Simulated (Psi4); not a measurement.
# DSD-PBEP86/cc-pVTZ (density fitting for correlation) run of MgF2 (SMILES [F][Mg][F])

What is the energy change on altering one bond length of MgF2 at DSD-PBEP86/cc-pVTZ (density fitting for correlation)? 

The calculation is run with Psi4 1.11.

1 further run of the same task is left out (set aside as unsound or not needed).

**1. The system as given**

MgF2: 3 atoms, total charge 0, spin state singlet. SMILES: `[F][Mg][F]`. The shape is that of a PBE0-D4/def2-TZVP optimisation.

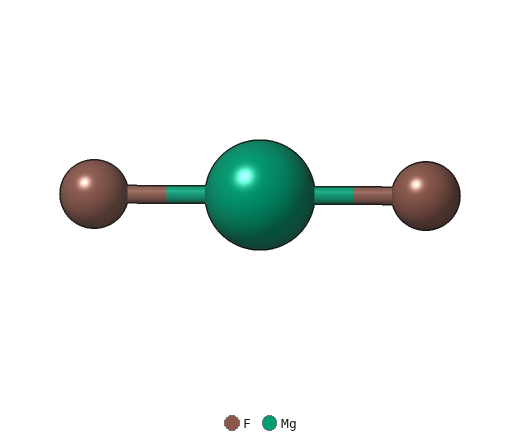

The structure, seen from a chosen angle (fluorine brown, magnesium teal).

**2. A single-point energy at DSD-PBEP86/cc-pVTZ (density fitting for correlation)**

Contents of job.inp:

```
memory 1600 mb

molecule {
  0 1
  F     -1.414800     0.734800    -0.700800
  Mg    -0.003600    -0.021600    -0.004400
  F      1.407500    -0.778000     0.691900
  symmetry c1
}

set basis cc-pVTZ
set puream true
set e_convergence 1e-09
set d_convergence 1e-08
set scf_type pk
set dft_radial_points 99
set dft_spherical_points 590
set num_frozen_docc 3

energy_value, wavefunction = energy("dsd-pbep86", return_wfn=True)
```

Started as:

```bash
$ psi4 job.inp job.out -n 1
```

job.out:

```text
[...]
  Running in c1 symmetry.
[...]
  Nuclear repulsion =   77.741575511207913
[...]
  Multiplicity = 1
[...]
  Nalpha       = 15
  Nbeta        = 15
[...]
    Number of basis functions: 94
[...]
   @RKS iter   1:  -399.01814085727426   -1.03857e+00   7.59205e-03 DIIS/ADIIS
[...]
   @RKS iter  10:  -399.18735300170107   -5.45697e-12   3.89803e-09 DIIS
[...]
    Orbital Energies [Eh]
    ---------------------
    Doubly Occupied:
       1A    -48.280132     2A    -25.638747     3A    -25.638733
       4A     -3.570226     5A     -2.168151     6A     -2.168151
       7A     -2.164398     8A     -1.343234     9A     -1.337236
      10A     -0.532180    11A     -0.511869    12A     -0.497473
      13A     -0.497473    14A     -0.495167    15A     -0.495167
[...]
  @RKS Final Energy:  -399.18735300170107
   => Energetics <=
    Nuclear Repulsion Energy =             77.7415755112079125
    One-Electron Energy =                -715.5769979069334568
    Two-Electron Energy =                 249.3241872767314646
    DFT Exchange-Correlation Energy =     -10.6761178827070040
    Empirical Dispersion Energy =           0.0000000000000000
    VV10 Nonlocal Energy =                  0.0000000000000000
    Total Energy =                       -399.1873530017011262
[...]
 Multipole Moments:
 ------------------------------------------------------------------------------------
     Multipole            Electronic (a.u.)      Nuclear  (a.u.)        Total (a.u.)
 ------------------------------------------------------------------------------------
 L = 1.  Multiply by 2.5417464519 to convert [e a0] to [Debye]
 Dipole X            :          0.0000491            0.0000175            0.0000666
 Dipole Y            :          0.0000588            0.0000209            0.0000797
 Dipole Z            :          0.0001381            0.0000446            0.0001827
 Magnitude           :                                                    0.0002101
[...]
```

Wall time 5.7 s (1 thread of AMD EPYC 9B45 (Zen 5), shared host); peak memory 1.1 GiB.

**3. The distorted shape, same level**

Contents of run_ase.py:

```python
import numpy as np
from ase.calculators.psi4 import Psi4
from ase import Atoms

mol = Atoms(['F', 'Mg', 'F'], positions=[
    [-2.543725, 1.339901, -1.257903],
    [-0.003600, -0.021600, -0.004400],
    [1.407500, -0.778000, 0.691900],
])
calc = Psi4(atoms=mol, method='dsd-pbep86', basis='cc-pVTZ', memory='1600MB', num_threads=1, charge=0, multiplicity=1, label='f2mg')
calc.psi4.set_options({'puream': True, 'e_convergence': 1e-09, 'd_convergence': 1e-08, 'scf_type': 'pk', 'dft_radial_points': 99, 'dft_spherical_points': 590, 'num_frozen_docc': 3})
mol.calc = calc

print(f'energy: {mol.get_potential_energy():.6f} eV')
```

Started as:

```bash
$ python run_ase.py
```

f2mg.dat:

```text
[...]
  Running in c1 symmetry.
[...]
  Nuclear repulsion =   59.687050168107191
[...]
  Multiplicity = 1
[...]
  Nalpha       = 15
  Nbeta        = 15
[...]
    Number of basis functions: 94
[...]
   @RKS iter   1:  -398.80973559776373   -9.85130e-01   8.03301e-03 DIIS/ADIIS
[...]
   @RKS iter  12:  -399.02217148323041   -2.61480e-12   2.61995e-09 DIIS
[...]
    Orbital Energies [Eh]
    ---------------------
    Doubly Occupied:
       1A    -48.420777     2A    -25.688940     3A    -25.519763
       4A     -3.697310     5A     -2.294801     6A     -2.294801
       7A     -2.290079     8A     -1.388382     9A     -1.190393
      10A     -0.569927    11A     -0.543185    12A     -0.543185
      13A     -0.360495    14A     -0.360495    15A     -0.341501
[...]
  @RKS Final Energy:  -399.02217148323041
   => Energetics <=
    Nuclear Repulsion Energy =             59.6870501681071914
    One-Electron Energy =                -678.8293400279399066
    Two-Electron Energy =                 230.7623664602257065
    DFT Exchange-Correlation Energy =     -10.6422480836233415
    Empirical Dispersion Energy =           0.0000000000000000
    VV10 Nonlocal Energy =                  0.0000000000000000
    Total Energy =                       -399.0221714832303519
[...]
 Multipole Moments:
 ------------------------------------------------------------------------------------
     Multipole            Electronic (a.u.)      Nuclear  (a.u.)        Total (a.u.)
 ------------------------------------------------------------------------------------
 L = 1.  Multiply by 2.5417464519 to convert [e a0] to [Debye]
 Dipole X            :          1.4407881            0.4170402            1.8578283
 Dipole Y            :         -0.7722059           -0.2235127           -0.9957186
 Dipole Z            :          0.7110516            0.2058201            0.9168717
 Magnitude           :                                                    2.2986159
[...]
```

The script printed:

```text
energy: -10866.242745 eV
```

Wall time 5.7 s (1 thread of AMD EPYC 9B45 (Zen 5), shared host); peak memory 1.1 GiB.

**4. Results**

Level: DSD-PBEP86/cc-pVTZ (density fitting for correlation), 3 core orbitals frozen.

| quantity | value |
| --- | --- |
| first shape: total energy | -399.48379 Eh |
| first shape: HOMO energy (SCF part's orbitals) | -13.47 eV |
| first shape: LUMO energy (SCF part's orbitals) | -0.31 eV |
| first shape: HOMO–LUMO gap (SCF part's orbitals) | 13.16 eV |
| distorted shape: total energy | -399.32706 Eh |
| distorted shape: HOMO energy (SCF part's orbitals) | -9.29 eV |
| distorted shape: LUMO energy (SCF part's orbitals) | -2.64 eV |
| distorted shape: HOMO–LUMO gap (SCF part's orbitals) | 6.65 eV |
| energy change with the F1–Mg2 bond stretched from 1.746 to 3.143 Å | 4.265 eV |

With the F1–Mg2 bond stretched from 1.746 to 3.143 Å the energy rises by 4.26 eV (412 kJ/mol). The first shape isn't relaxed at this level, so the change isn't measured from a minimum.
